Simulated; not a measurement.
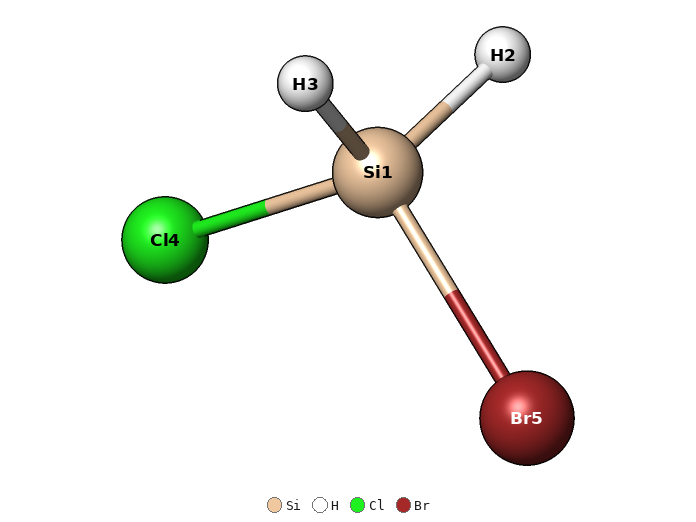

Harmonic vibrations computed with RKS PBE0-D4/def2-TZVP at a stationary point of the same level.

Q: How many imaginary frequencies does it have?

A: A minimum: no imaginary frequency, and the lowest mode lies at 153 cm⁻¹.

Q: List the wavenumbers.

A: 9 modes: 153, 430, 567, 569, 697, 853, 943, 2266, 2282 cm⁻¹.

The PBE0-D4/def2-TZVP vibrational analysis behind this (5 atoms in its input) took 28 s of wall time on 4 threads (processor not recorded). The program was a development build.
